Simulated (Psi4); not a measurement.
Excited-state calculation, with input and output: SiPH₃Cl (part 1 of 2)

- system: SiPH₃Cl, multiplicity 2, SMILES P[SiH]Cl
- method: TDHF/def2-SVP, UHF (Psi4 1.11)

The geometry comes from this level: GFN2-xTB.

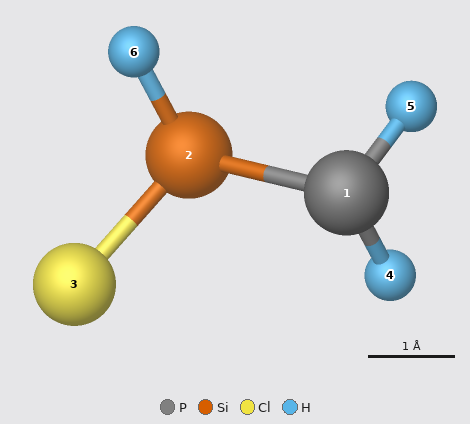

The input geometry (ball-and-stick view, seen at a tilt; atoms are numbered from 1 in the order of the input).

**The input (run.py)**
```python
import psi4

psi4.set_memory('1600 MB')
psi4.set_num_threads(1)
psi4.set_output_file('run.log', False)

mol = psi4.geometry("""
0 2
P     -0.416120     0.339600    -1.149360
Si     0.362920    -0.132060     0.895920
Cl     1.453060    -1.845610     0.820500
H     -1.414820    -0.622100    -1.156700
H     -1.279720     1.333820    -0.722090
H      1.294660     0.926350     1.311730
symmetry c1
""")

psi4.set_options({
    'basis': 'def2-SVP',
    'reference': 'uhf',
    'scf_type': 'df',
    'tdscf_states': 10,
    'tdscf_tda': False,
    'screening': 'csam',
})

e = psi4.energy('td-hf')
print(f'total energy {e:.8f} hartree = {e * 27.211386:.5f} eV')
```

Run as:
```bash
python run.py
```

**Log**
```
h
    h
    h

    -----------------------------------------------------------------------

    Memory:     1.5 GiB
    Threads:    1
                ecpint, einsums, f̶o̶r̶t̶e̶, gauxc, gcp, g̶d̶m̶a̶, geometric, g̶p̶u̶_̶d̶f̶c̶c̶,
                i̶n̶t̶e̶g̶r̶a̶t̶o̶r̶x̶x̶, i̶p̶i̶, libefp, m̶d̶i̶, m̶p̶2̶d̶, m̶r̶c̶c̶, ooo,
                o̶p̶e̶n̶f̶e̶r̶m̶i̶o̶n̶p̶s̶i̶4̶, pcmsolver, p̶s̶i̶4̶f̶o̶c̶k̶c̶i̶, p̶s̶i̶x̶a̶s̶,
                p̶y̶e̶i̶n̶s̶u̶m̶s̶, r̶e̶s̶p̶, s̶i̶m̶i̶n̶t̶, s̶n̶s̶m̶p̶2̶,
                v̶2̶r̶d̶m̶_̶c̶a̶s̶s̶c̶f̶

   => Loading Basis Set <=

    Name: DEF2-SVP
    Role: ORBITAL
    Keyword: BASIS

         ---------------------------------------------------------
                                   SCF
                              UHF Reference
                        1 Threads,   1525 MiB Core
         ---------------------------------------------------------

  ==> Geometry <==

    Molecular point group: c1
    Full point group: C1

    Geometry (in Angstrom), charge = 0, multiplicity = 2:

       Center              X                  Y                   Z               Mass
    ------------   -----------------  -----------------  -----------------  -----------------
         P           -0.897491356933     0.917918291759    -1.330760702828    30.973761998420
         SI          -0.118451356933     0.446258291759     0.714519297172    27.976926534650
         CL           0.971688643067    -1.267291708241     0.639099297172    34.968852682000
         H           -1.896191356933    -0.043781708241    -1.338100702828     1.007825032230
         H           -1.761091356933     1.912138291759    -0.903490702828     1.007825032230
         H            0.813288643067     1.504668291759     1.130329297172     1.007825032230

  Running in c1 symmetry.

  Rotational constants: A =      0.45672  B =      0.07910  C =      0.06915 [cm^-1]
  Rotational constants: A =  13692.23812  B =   2371.33735  C =   2073.06762 [MHz]
  Nuclear repulsion =  183.010125253006549

  Charge       = 0
  Multiplicity = 2
  Electrons    = 49
  Nalpha       = 25
  Nbeta        = 24

  ==> Algorithm <==

  SCF Algorithm Type is DF.
  DIIS enabled.
  MOM disabled.
  Fractional occupation disabled.
  Guess Type is SAD.
  Energy threshold   = 1.00e-06
  Density threshold  = 1.00e-06
  Integral threshold = 1.00e-12

  ==> Primary Basis <==

  Basis Set: DEF2-SVP
    Blend: DEF2-SVP
    Number of shells: 33
    Number of basis functions: 69
    Number of Cartesian functions: 72
    Spherical Harmonics?: true
    Max angular momentum: 2

   => Loading Basis Set <=

    Name: (DEF2-SVP AUX)
    Role: JKFIT
    Keyword: DF_BASIS_SCF

  ==> Integral Setup <==

  DFHelper Memory: AOs need 0.018 GiB; user supplied 1.118 GiB.
  SCF_SUBTYPE=INCORE selected. In-core MEM_DF algorithm will be used.
  Using in-core AOs.

  ==> MemDFJK: Density-Fitted J/K Matrices <==

    J tasked:                   Yes
    K tasked:                   Yes
    wK tasked:                   No
    Memory [MiB]:              1144
    Algorithm:                 Core
    Schwarz Cutoff:           1E-12
    Mask sparsity (%):       2.6465
    Fitting Condition:        1E-10

   => Auxiliary Basis Set <=

  Basis Set: (DEF2-SVP AUX)
    Blend: DEF2-UNIVERSAL-JKFIT
    Number of shells: 132
    Number of basis functions: 438
    Number of Cartesian functions: 525
    Spherical Harmonics?: true
    Max angular momentum: 4

  Minimum eigenvalue in the overlap matrix is 9.9875424567E-03.
  Reciprocal condition number of the overlap matrix is 2.3365466415E-03.
    Using symmetric orthogonalization.

  ==> Pre-Iterations <==

  SCF Guess: Superposition of Atomic Densities via on-the-fly atomic UHF (no occupation information).

   -------------------------
    Irrep   Nso     Nmo
   -------------------------
     A         69      69
   -------------------------
    Total      69      69
   -------------------------

  ==> Iterations <==

                           Total Energy        Delta E     RMS |[F,P]|

   @DF-UHF iter SAD: -1090.19327973551185   -1.09019e+03   0.00000e+00
   @DF-UHF iter   1: -1090.53817796500653   -3.44898e-01   2.82912e-03 DIIS/ADIIS
   @DF-UHF iter   2: -1090.57711522449677   -3.89373e-02   9.74985e-04 DIIS/ADIIS
   @DF-UHF iter   3: -1090.58243716642869   -5.32194e-03   3.98056e-04 DIIS/ADIIS
   @DF-UHF iter   4: -1090.58375982543180   -1.32266e-03   1.04281e-04 DIIS/ADIIS
   @DF-UHF iter   5: -1090.58388067328269   -1.20848e-04   4.31461e-05 DIIS
   @DF-UHF iter   6: -1090.58390306913952   -2.23959e-05   1.59252e-05 DIIS
   @DF-UHF iter   7: -1090.58390636714057   -3.29800e-06   5.55282e-06 DIIS
   @DF-UHF iter   8: -1090.58390675751366   -3.90373e-07   2.41947e-06 DIIS
   @DF-UHF iter   9: -1090.58390684864662   -9.11330e-08   1.11135e-06 DIIS
   @DF-UHF iter  10: -1090.58390687352335   -2.48767e-08   5.17341e-07 DIIS
  Energy and wave function converged.

  ==> Post-Iterations <==

   @Spin Contamination Metric:   8.174698882E-03
   @S^2 Expected:                7.500000000E-01
   @S^2 Observed:                7.581746989E-01
   @S   Expected:                5.000000000E-01
   @S   Observed:                5.000000000E-01

    Orbital Energies [Eh]
    ---------------------

    Alpha Occupied:

       1A   -104.787808     2A    -79.918829     3A    -68.804471
       4A    -10.552983     5A     -8.028045     6A     -8.025441
       7A     -8.024554     8A     -7.492669     9A     -6.177284
      10A     -5.392450    11A     -5.390960    12A     -5.389791
      13A     -4.291564    14A     -4.284283    15A     -4.282484
      16A     -1.103779    17A     -0.878535    18A     -0.696027
      19A     -0.557985    20A     -0.524604    21A     -0.509240
      22A     -0.493005    23A     -0.442791    24A     -0.418243
      25A     -0.319946

    Alpha Virtual:

      26A      0.131801    27A      0.155646    28A      0.168460
      29A      0.172229    30A      0.203773    31A      0.318429
      32A      0.427532    33A      0.445156    34A      0.490866
      35A      0.502790    36A      0.528129    37A      0.537810
      38A      0.558330    39A      0.636104    40A      0.667774
      41A      0.701669    42A      0.729850    43A      0.795759
      44A      0.845267    45A      0.860508    46A      0.872349
      47A      0.897308    48A      0.923652    49A      0.957567
      50A      1.001039    51A      1.043471    52A      1.074247
      53A      1.086951    54A      1.117585    55A      1.212211
      56A      1.246875    57A      1.259426    58A      1.272888
      59A      1.311543    60A      1.617838    61A      1.732019
      62A      1.778336    63A      1.845681    64A      1.869455
      65A      1.943645    66A      1.985502    67A      2.385550
      68A      2.471725    69A      2.524498

    Beta Occupied:

       1A   -104.786848     2A    -79.917931     3A    -68.798827
       4A    -10.551951     5A     -8.026490     6A     -8.024095
       7A     -8.022673     8A     -7.491706     9A     -6.168639
      10A     -5.390567    11A     -5.390114    12A     -5.387212
      13A     -4.280848    14A     -4.279296    15A     -4.270936
      16A     -1.095755    17A     -0.869189    18A     -0.661305
      19A     -0.552820    20A     -0.513747    21A     -0.502027
      22A     -0.471766    23A     -0.439135    24A     -0.380794

    Beta Virtual:

      25A      0.034421    26A      0.148599    27A      0.171316
      28A      0.184835    29A      0.191250    30A      0.219407
      31A      0.335700    32A      0.436345    33A      0.460131
      34A      0.503756    35A      0.515091    36A      0.541060
      37A      0.563894    38A      0.615104    39A      0.660107
      40A      0.686145    41A      0.719489    42A      0.745610
      43A      0.803732    44A      0.855750    45A      0.867560
      46A      0.883314    47A      0.908631    48A      0.930728
      49A      0.963829    50A      1.009010    51A      1.050016
      52A      1.082759    53A      1.099450    54A      1.123620
      55A      1.218502    56A      1.254096    57A      1.265698
      58A      1.278451    59A      1.318987    60A      1.622730
      61A      1.733024    62A      1.780971    63A      1.853741
      64A      1.875362    65A      1.945530    66A      1.986739
      67A      2.392035    68A      2.473387    69A      2.525869

    Final Occupation by Irrep:
              A
    DOCC [    24 ]
    SOCC [     1 ]
    NA   [    25 ]
    NB   [    24 ]

  @DF-UHF Final Energy: -1090.58390687352335

   => Energetics <=

    Nuclear Repulsion Energy =            183.0101252530065494
    One-Electron Energy =               -1874.1256990709800903
    Two-Electron Energy =                 600.5316669444504214
    Total Energy =                      -1090.5839068735231194

  UHF NO Occupations:
  HONO-2 :   23  A 1.9994246
  HONO-1 :   24  A 1.9967740
  HONO-0 :   25  A 1.0000000
  LUNO+0 :   26  A 0.0032260
  LUNO+1 :   27  A 0.0005754
  LUNO+2 :   28  A 0.0001510
  LUNO+3 :   29  A 0.0000539

Computation Completed

Properties will be evaluated at   0.000000,   0.000000,   0.000000 [a0]

Properties computed using the SCF density matrix

 Multipole Moments:

 ------------------------------------------------------------------------------------
     Multipole            Electronic (a.u.)      Nuclear  (a.u.)        Total (a.u.)
 ------------------------------------------------------------------------------------

 L = 1.  Multiply by 2.5417464519 to convert [e a0] to [Debye]
 Dipole X            :          2.1393310           -2.7324995           -0.5931686
 Dipole Y            :         -3.0625300            3.4874070            0.4248769
 Dipole Z            :          0.5712211           -0.3868542            0.1843669
 Magnitude           :                                                    0.7525693

 ------------------------------------------------------------------------------------

	total time  =          1 seconds =       0.02 minutes

******************************************************************************************
**********                               WARNING                                **********
**********       The names of excited state variables changed between 1.5       **********
**********     and 1.6. For a quick solution, remove the symmetry specifier     **********
**********   from the variable name. For full details, see 'Notes on Psivars'   **********
**********                        in the documentation.                         **********
******************************************************************************************

         ---------------------------------------------------------
                         TDSCF excitation energies
         ---------------------------------------------------------

  ==> Options <==

     Residual threshold  : 1.0000e-04
     Initial guess       : denominators
     Reference           : UHF
     Solver type         : RPA (Hamiltonian)

  ==> Requested Excitations <==

      10 singlet states with A symmetry

  ==> Seeking the lowest 10 singlet states with A symmetry
```

The Psi4 run behind this (6 atoms in its input) needed 5.7 s (wall time) on one thread of Intel Xeon 6975P-C (Granite Rapids). The host was shared with other jobs.
